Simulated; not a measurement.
**Te2Mo monolayer (1T) under biaxial strain in the plane of the sheet**

Aim: how do the optical modes of Te2Mo monolayer (1T) shift and split under this strain?

Calculated with an electronic-structure code; DFT PBEsol, scalar-relativistic, plane waves, PAW; PAW set soft_1.

## Step 1: Set-up

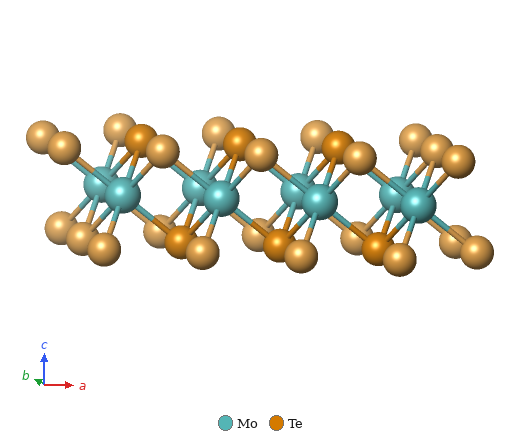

Start, viewed slightly off an axis; molybdenum teal, tellurium orange. 3×1×1 cells are drawn. Some periodic images of atoms are drawn too.

The cell holds 3 atoms: 1 Mo and 2 Te. Its edges and angles: a = 3.530 Å, b = 3.530 Å, c = 30.424 Å, α = 90.0°, β = 90.0°, γ = 120.0°. Vacuum lies along c. The height across the vacuum is the one that the program set for its solve, not the one typed.

## Step 2: A rough relaxation first

A rough relaxation comes first, because large forces or stress need no tight tolerances yet. The program lengthens the typed cell of 20.0 Å along the normal to 30.4 Å, as its cut-off of the electrostatics needs, and moves no atom.

Contents of input.yaml:

```yaml
crystal:
  lattice:
    - [3.53, 0.0, 0.0]
    - [-1.765, 3.05707, 0.0]
    - [0.0, 0.0, 20.0]
  atoms:
    - { symbol: Mo, position: [0.0, 0.0, 0.5] }
    - { symbol: Te, position: [0.333333, 0.666667, 0.5828] }
    - { symbol: Te, position: [0.666667, 0.333333, 0.4172] }
  periodic: [true, true, false]
kpoints:
  mp_grid: { grid: [6, 6, 1] }
hamiltonian:
  xc: pbesol
  pseudopotentials: { kind: paw, paw: { folder: soft_1 }, xc_functional: pbe }
scf:
  occupations: { method: gaussian, width: 0.1 }
output:
  forces: true
  stress: true
  eigenvalues: true
relax:
  adjacent_minimum: "off"
  f_tol: 0.05
  max_steps: 80
  cell: { stress_2d_tol: 0.02 }
```

Run with:

```
$ dft run input.yaml --threads 4 --pin off --max-ram 16384MiB --backend cpu --events-out ev --progress --plain --runs-dir out
```

Numbers of over 12 decimals in the logs are rounded to 6 here.

The program printed:

```text
[...]
F+E_penalty+E_count = -18700.99701116 eV   max|allowed force component| = 3.859e-3 eV/Å   (the final SCF, on the basis selected at the relaxed cell)
  cell:  # Å, volume = 308.9168 Å³
    - [3.424107, 0, 0]
    - [-1.712053, 2.965363, 0]
    - [0, 0, 30.424]
  atoms:
    - { symbol: Mo, position: [0, 0, 0.328688] }
    - { symbol: Te, position: [0.333333, 0.666667, 0.390122] }
    - { symbol: Te, position: [0.666667, 0.333333, 0.267254] }
[key lines of the parts left out:]
SCF converged after 7 iterations
Free energy (F): -18700.997011 eV
Fermi energy:    -4.132382 eV
P = ½ c Tr σ = 0.0050 N/m
```

The job ended after 8.9 s (4 threads of Arm Neoverse V1, shared host; peak memory 0.68 GiB; 32 s of CPU time).

Relaxation path:

```tsv
step	energy less that of the first step (eV)	largest force component (eV/Å)	volume (Å³)
1	0.0000	2.1425	328.32
2	-0.3187	0.4214	330.12
3	-0.3957	0.1767	312.07
4	-0.3998	0.0372	309.30
5	-0.4000	0.0041	308.92
6*	-0.3990	0.0039	308.92
```

Relaxation steps marked * repeat the geometry before them on a plane-wave basis chosen anew for their cell, so energy and pressure can jump there.

Forces are held to the 12 operations that the run works with; a distortion that breaks them can't arise in this run.

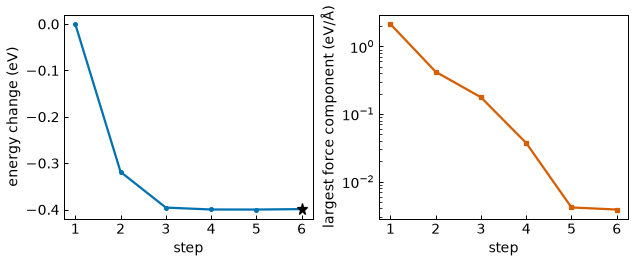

Energy and largest force along the relaxation. Stars mark steps on a basis chosen anew.

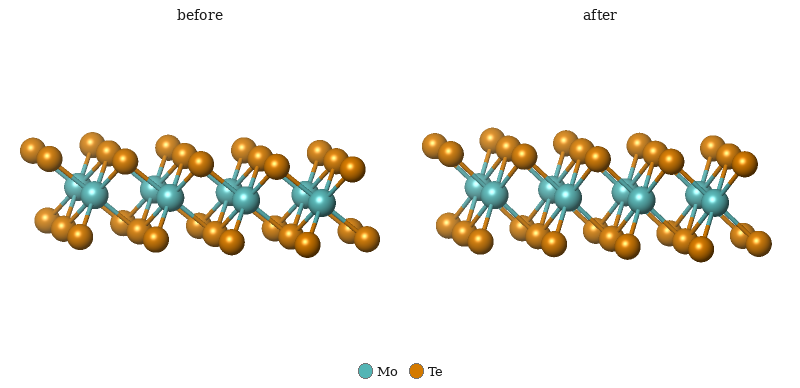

The structure before and after the relaxation, drawn at the same scale.

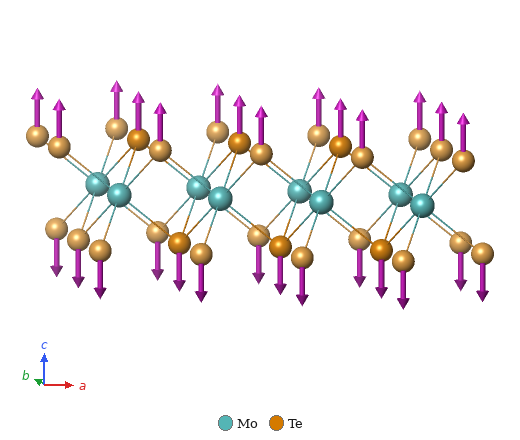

Displacements in the relaxation, exaggerated, measured against the changing cell; the longest in the cell stands for 0.21 Å. 3×1×1 cells are drawn. Some periodic images of atoms are drawn too.

```tsv
cell as run	before	after	change
a (Å)	3.530	3.424	-3.0 %
b (Å)	3.530	3.424	-3.0 %
```

The atoms that moved most (Å, along periodic axes as changes of fractional coordinates times the final cell, across vacuum about the mean position):

```tsv
atom	dx	dy	dz	length
Te3	0.000	0.000	-0.213	0.213
Te2	0.000	0.000	0.213	0.213
```

Final coordinates:

```cif
data_structure
_symmetry_space_group_name_H-M 'P 1'
_symmetry_Int_Tables_number 1
_cell_length_a 3.4241
_cell_length_b 3.4241
_cell_length_c 30.4240
_cell_angle_alpha 90.000
_cell_angle_beta 90.000
_cell_angle_gamma 120.000
_cell_volume 308.92
loop_
_atom_site_label
_atom_site_type_symbol
_atom_site_fract_x
_atom_site_fract_y
_atom_site_fract_z
_atom_site_occupancy
Mo1 Mo 0.00000 0.00000 0.32869 1
Te2 Te 0.33333 0.66667 0.39012 1
Te3 Te 0.66667 0.33333 0.26725 1
```

Numbers from this step:

- gap on the k-mesh: 0 eV
- area per atom: 3.385 Å²

The relaxation ends with a largest force component of 0.0039 eV/Å.

## Step 3: Relaxation

Harmonic phonons are second derivatives at a point where the forces vanish, and they are wanted at zero stress, so atoms and cell are relaxed first.

Contents of input.yaml:

```yaml
crystal:
  lattice:
    - [3.4241066906, 0.0, 0.0]
    - [-1.7120533453, 2.9653633793, 0.0]
    - [0.0, 0.0, 30.424]
  atoms:
    - { symbol: Mo, position: [0.0, 0.0, 0.328687878] }
    - { symbol: Te, position: [0.3333333333, 0.6666666667, 0.3901220697] }
    - { symbol: Te, position: [0.6666666667, 0.3333333333, 0.2672536863] }
  periodic: [true, true, false]
kpoints:
  mp_grid: { grid: [15, 15, 1] }
hamiltonian:
  xc: pbesol
  pseudopotentials: { kind: paw, paw: { folder: soft_1 }, xc_functional: pbe }
scf:
  occupations: { method: gaussian, width: 0.1 }
output:
  forces: true
  stress: true
  eigenvalues: true
  write_density: true
  write_potential: true
  elf: true
  volumetric_format: npy
relax:
  adjacent_minimum: "off"
  f_tol: 0.005
  max_steps: 80
  cell: { stress_2d_tol: 0.02 }
```

The program printed:

```text
[...]
Crystal: 3 atoms, lattice volume = 308.917 Å³
Basis set: ecut = 420 eV, 6017 PW (Γ), exchange–correlation on 48×48×432 points (8 copies of the dense FFT grid, shifted against one another)
Bands: 28, of which v1, the nominal top of the filled ones, is band 23 counted from 1 (22 counted from 0)
Symmetry: 12 space group operations
[...]
k-points: 27 of 225
[...]
SCF iter   1: F=—  HF=-18701.709635 eV  |F-HF|=—  |Δ(HF+E_count)|=         —  Δρ=2.37e-2  dr2=2.39e0  ethr=3.10e-3  ⟨swp⟩=17.0  Hψ=6077  notcnv=0
[...]
SCF iter  10: F=-18700.984098 eV  HF=-18700.984098 eV  |F-HF|=1.06e-9  |Δ(HF+E_count)|=   1.17e-9  Δρ=1.27e-7  dr2=3.29e-11  ethr=3.92e-12  ⟨swp⟩=10.0  Hψ=5802  notcnv=0
SCF 1 converged in 10 iterations: F = -18700.984098 eV  dr2 = 3.29e-11
[...]
relax step   1: F+E_penalty+E_count = -18700.98409794 eV  Δ(F+E_penalty+E_count) = +0.000e0 eV  max|allowed force component| = 2.038e-2 eV/Å  Δτ_max = 0.0000 Å  P = +0.109 N/m  Ω = 308.917 Å³  fix = [c, alpha, beta]  reactions: c +0.000 N/m  (10 SCF iters, dr2 threshold 1.00e-7 eV, accepted)
Crystal: 3 atoms, lattice volume = 310.116 Å³
Basis set: ecut = 420 eV, 6041 PW (Γ), exchange–correlation on 48×48×432 points (8 copies of the dense FFT grid, shifted against one another)
[...]
SCF iter   5: F=-18700.984014 eV  HF=-18700.984014 eV  |F-HF|=1.82e-8  |Δ(HF+E_count)|=   2.26e-7  Δρ=3.24e-6  dr2=1.94e-8  ethr=5.65e-11  ⟨swp⟩=19.4  Hψ=9045  notcnv=0
SCF 2 converged in 5 iterations: F = -18700.984014 eV  dr2 = 1.94e-8
relax step   2: F+E_penalty+E_count = -18700.98401404 eV  Δ(F+E_penalty+E_count) = +8.390e-5 eV  max|allowed force component| = 5.042e-2 eV/Å  Δτ_max = 0.0086 Å  P = +0.086 N/m  Ω = 310.116 Å³  energy of the carried Pulay correction = -6.277e-5 eV  fix = [c, alpha, beta]  (5 SCF iters, dr2 threshold 2.60e-8 eV, rejected (line search))
Crystal: 3 atoms, lattice volume = 309.578 Å³
[...]
SCF iter   8: F=-18700.984238 eV  HF=-18700.984238 eV  |F-HF|=7.28e-12  |Δ(HF+E_count)|=  5.64e-10  Δρ=1.18e-8  dr2=2.79e-13  ethr=1.00e-12  ⟨swp⟩=14.3  Hψ=5666  notcnv=0
SCF 3 converged in 8 iterations: F = -18700.984238 eV  dr2 = 2.79e-13
relax step   3: F+E_penalty+E_count = -18700.98423762 eV  Δ(F+E_penalty+E_count) = -1.397e-4 eV  max|allowed force component| = 1.862e-4 eV/Å  Δτ_max = 0.0033 Å  P = +0.050 N/m  Ω = 309.578 Å³  energy of the carried Pulay correction = -3.468e-5 eV  fix = [c, alpha, beta]  reactions: c +0.000 N/m  (8 SCF iters, accepted)
[...]
relax step   4: F+E_penalty+E_count = -18700.98423815 eV  Δ(F+E_penalty+E_count) = -5.325e-7 eV  max|allowed force component| = 1.058e-3 eV/Å  Δτ_max = 0.0008 Å  P = +0.006 N/m  Ω = 309.868 Å³  energy of the carried Pulay correction = -4.984e-5 eV  fix = [c, alpha, beta]  reactions: c +0.000 N/m  (5 SCF iters, dr2 threshold 3.37e-9 eV, accepted)
[...]
SCF iter   1: F=—  HF=-18700.984034 eV  |F-HF|=—  |Δ(HF+E_count)|=         —  Δρ=1.69e-5  dr2=2.36e-8  ethr=1.43e-7  ⟨swp⟩=6.9  Hψ=9163  notcnv=0
eigensolver tolerance schedule: the retry pair's looser diagonalisation over-reported the residual by 2791.42 of it (diagonalisation noise at 0.15 of the residual, at the tolerance the schedule requests for it); recorded, not acted on — ethr = c·dr2/N_el stays at c = 1.0e-1
[...]
SCF iter   2: F=—  HF=-18700.984287 eV  |F-HF|=—  |Δ(HF+E_count)|=   2.53e-4  Δρ=2.04e-6  dr2=2.75e-8  ethr=5.13e-11  ⟨swp⟩=5.6  Hψ=2579  notcnv=0
[...]
SCF iter   7: F=-18700.984287 eV  HF=-18700.984287 eV  |F-HF|=1.31e-9  |Δ(HF+E_count)|=   1.69e-9  Δρ=6.57e-9  dr2=7.60e-14  ethr=1.00e-12  ⟨swp⟩=16.7  Hψ=5674  notcnv=0
SCF 5 converged in 7 iterations: F = -18700.984287 eV  dr2 = 7.60e-14
relax step   5: F+E_penalty+E_count = -18700.98428718 eV  Δ(F+E_penalty+E_count) = -4.903e-5 eV  max|allowed force component| = 1.045e-3 eV/Å  Δτ_max = 0.0000 Å  P = +0.006 N/m  Ω = 309.868 Å³  fix = [c, alpha, beta]  reactions: c +0.000 N/m  stress off target by 5.66e-3 N/m on what of the cell is left free  SCF on the basis re-selected at this cell (its energy is not comparable with the rows above)  (7 SCF iters)
basis re-selected at this cell: Δ(F+E_penalty+E_count) = -4.903e-5 eV, ΔP = -0.000 N/m vs the last step (what re-selecting the basis moved, of the pressure what is left beyond the Pulay correction that the steps carried, after the strain that the cell walked since its last selection, with what the two solves' SCF thresholds leave and, on support functions, any second-order correction that the steps lacked; it is no m [...]
SCF converged after 7 iterations
Free energy (F): -18700.984287 eV
[...]
Internal energy: -18700.980896 eV  (E = F + TS)
E sigma→0 (E₀):  -18700.982592 eV
Entropy (-TS):   -0.003391 eV (-1.130 meV/atom)
Fermi energy:    -4.247197 eV
[...]
--- Forces (eV/Å), atoms counted from 1 ---
  atom   1  Mo     0.00000000    -0.00000000     0.00000000
  atom   2  Te     0.00000000     0.00000000     0.00104507
  atom   3  Te    -0.00000000    -0.00000000    -0.00104507
  max |Σ_I F_I| component: 7.89e-31 eV/Å
--- 2D stress c σ (N/m, compression-positive) ---
        0.005659      -0.000000      -0.000000
        0.000000       0.005659       0.000000
       -0.000000       0.000000       0.000000
  P = ½ c Tr σ = 0.0057 N/m
--- Band table (eV; the first three rows and the last of 27) ---
  k-point 0: bands = [... 19 lower, -6.6409, -5.7458, -4.9757, -4.9757, -2.5240, -2.5240, -0.6735, -0.4333, ... 1 higher]
  k-point 1: bands = [... 19 lower, -6.4994, -5.7446, -5.0905, -5.0584, -2.8515, -2.5107, -0.9077 (-0.9078°), -0.5770, ... 1 higher]
  k-point 2: bands = [... 19 lower, -6.4126, -5.8570, -5.3927, -5.2340, -3.4041, -2.5355, -1.7821, -0.7865, ... 1 higher]
  k-point 26: bands = [... 19 lower, -8.1547, -7.3842, -7.3842, -4.1298, -4.1298, -3.5063, -1.7154, -1.7154, ... 1 higher]
  ° read free of the cell's end (the report's vacuum.weakly_bound_levels)
--- Relaxed structure (4 steps of the walk, 3 accepted, 1 SCFs on fresh bases) ---
[...]
cell:  # Å, volume = 309.8682 Å³
    - [3.429375, 0.0, 0]
    - [-1.714688, 2.969926, 0]
    - [0, 0, 30.424]
  atoms:
    - { symbol: Mo, position: [0, 0, 0.328687878] }
    - { symbol: Te, position: [0.333333, 0.666667, 0.389988] }
    - { symbol: Te, position: [0.666667, 0.333333, 0.267388] }
```

Elapsed: 25 s, on 4 threads; peak memory 0.79 GiB; 96 s of CPU time.

Relaxation path:

```tsv
step	energy less that of the first step (eV)	largest force component (eV/Å)	volume (Å³)
1	0.0000	0.0204	308.92
2	0.0001	0.0504	310.12
3	-0.0001	0.0002	309.58
4	-0.0001	0.0011	309.87
5*	-0.0002	0.0010	309.87
```

Relaxation steps marked * repeat the geometry before them on a plane-wave basis chosen anew for their cell, so energy and pressure can jump there. Relaxation step 2 was tried and not accepted.

The run keeps the 12 symmetry operations that it works with, so distortions that break them were not tested.

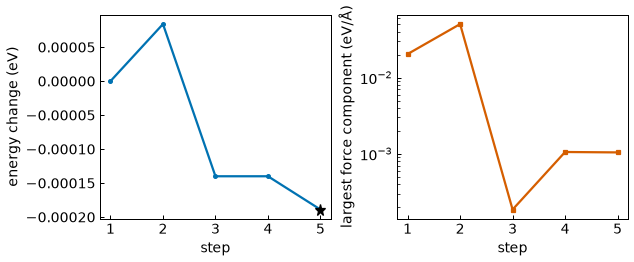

Energy and largest force along the relaxation. Stars mark steps on a basis chosen anew.

```tsv
cell as run	before	after	change
a (Å)	3.424	3.429	+0.2 %
b (Å)	3.424	3.429	+0.2 %
```

The relaxed structure:

```xyz
3
Lattice="3.4294 0.0000 0.0000 -1.7147 2.9699 0.0000 0.0000 0.0000 30.4240" Properties=species:S:1:pos:R:3
Mo    0.0000    0.0000   10.0000
Te    0.0000    1.9800   11.8650
Te    1.7147    0.9900    8.1350
```

Numbers from this step:

```
area per atom : 3.395 Å²
```

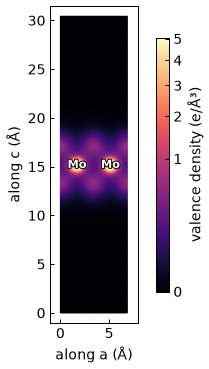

Valence density in the ac plane at fractional y = 0.000, with atoms of Mo within 0.2 Å of it. It is the smooth field of the valence electrons, not physical close to the nuclei. The map starts off the cell's origin, so that atoms lie inside it. The colour scale is stretched toward low values.

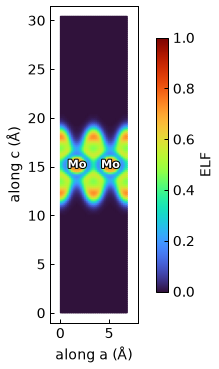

ELF in the ac plane at fractional y = 0.000, with atoms of Mo within 0.2 Å of it. It is the smooth field of the valence electrons, not physical close to the nuclei. The map starts off the cell's origin, so that atoms lie inside it.

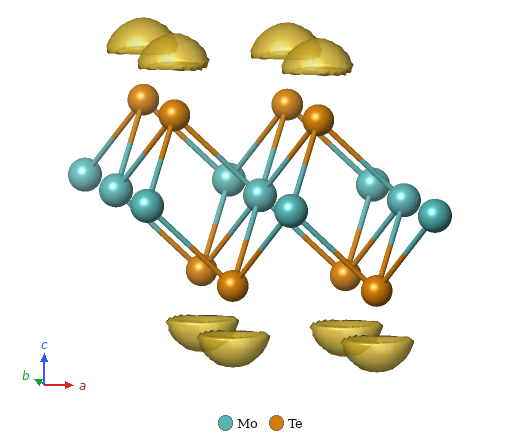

Surface of ELF = 0.78. 2×2×1 cells are drawn.

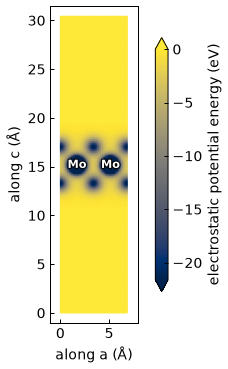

Electrostatic potential energy in the ac plane at fractional y = 0.000, with atoms of Mo within 0.2 Å of it. With pseudopotentials it is smooth inside the atoms' cores, unlike the true potential. The map starts off the cell's origin, so that atoms lie inside it.

The cell grew by 0.2 % in its periodic edges.

## Step 4: Tight relaxation

Phonons need small forces and stress, so the relaxation is finished with tight tolerances on 15×15×1 k points.

input.yaml, the sections that differ from step 3:

```yaml
crystal:
  lattice:
    - [3.4293753089, 0.0, 0.0]
    - [-1.7146876544, 2.9699261366, 0.0]
    - [0.0, 0.0, 30.424]
  atoms:
    - { symbol: Mo, position: [0.0, 0.0, 0.328687878] }
    - { symbol: Te, position: [0.3333333333, 0.6666666667, 0.3899877221] }
    - { symbol: Te, position: [0.6666666667, 0.3333333333, 0.2673880339] }
  periodic: [true, true, false]
scf:
  occupations: { method: methfessel_paxton, width: 0.2 }
relax:
  adjacent_minimum: "off"
  f_tol: 0.001
  max_steps: 60
  cell: { stress_2d_tol: 0.002 }
# kpoints, hamiltonian, output: as in step 3
```

The program printed:

```text
[...]
Crystal: 3 atoms, lattice volume = 309.868 Å³
Basis set: ecut = 420 eV, 6041 PW (Γ), exchange–correlation on 48×48×432 points (8 copies of the dense FFT grid, shifted against one another)
Bands: 28, of which v1, the nominal top of the filled ones, is band 23 counted from 1 (22 counted from 0)
Symmetry: 12 space group operations
[...]
k-points: 27 of 225
[...]
° read free of the cell's end (the report's vacuum.weakly_bound_levels)
--- Relaxed structure (3 steps of the walk, 2 accepted, 1 SCFs on fresh bases) ---
[...]
cell:  # Å, volume = 309.9093 Å³
    - [3.429603, -2.8869478434591975e-11, 0]
    - [-1.714801, 2.970123, 0]
    - [0, 0, 30.424]
  atoms:
    - { symbol: Mo, position: [0, 0, 0.328687878] }
    - { symbol: Te, position: [0.333333, 0.666667, 0.389979] }
    - { symbol: Te, position: [0.666667, 0.333333, 0.267397] }
[key lines of the parts left out:]
SCF converged after 7 iterations
Free energy (F): -18700.980546 eV
Fermi energy:    -4.249288 eV
P = ½ c Tr σ = 0.0007 N/m
```

It took 23 s on 4 threads; peak memory 0.79 GiB.

Little changed from the start: no atom moved by 0.005 Å and no cell edge by 0.1 %.

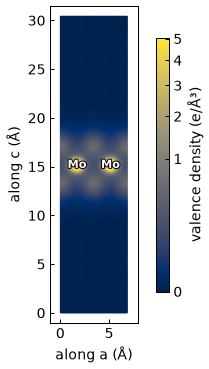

Valence density in the ac plane at fractional y = 0.000, with atoms of Mo within 0.2 Å of it. It is the smooth field of the valence electrons, not physical close to the nuclei. The map starts off the cell's origin, so that atoms lie inside it. The colour scale is stretched toward low values.

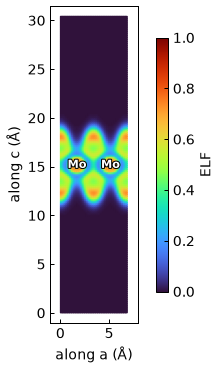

ELF in the ac plane at fractional y = 0.000, with atoms of Mo within 0.2 Å of it. It is the smooth field of the valence electrons, not physical close to the nuclei. The map starts off the cell's origin, so that atoms lie inside it.

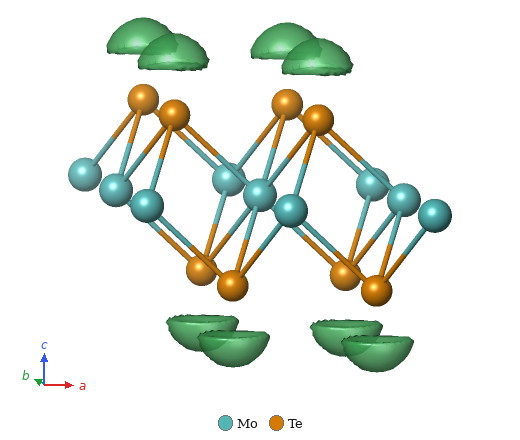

Surface of ELF = 0.78. 2×2×1 cells are drawn.

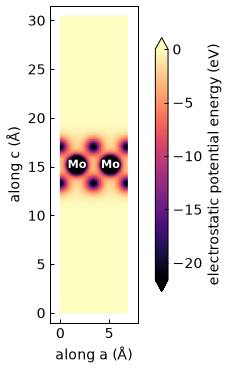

Electrostatic potential energy in the ac plane at fractional y = 0.000, with atoms of Mo within 0.2 Å of it. With pseudopotentials it is smooth inside the atoms' cores, unlike the true potential. The map starts off the cell's origin, so that atoms lie inside it.

The largest force component left is 0.050 meV/Å, within the tolerances set.

(Continued in part 2 of 2.)

[Logs are printed without paths, hosts, clocks, repeated set-up lines and the standing remarks that a program may print on its own settings, such as how far it seeks lower states.]

[Hosts, paths, dates, database ids (printed as entryN), source tags and the programs' standing remarks are cut or masked in the printed files.]
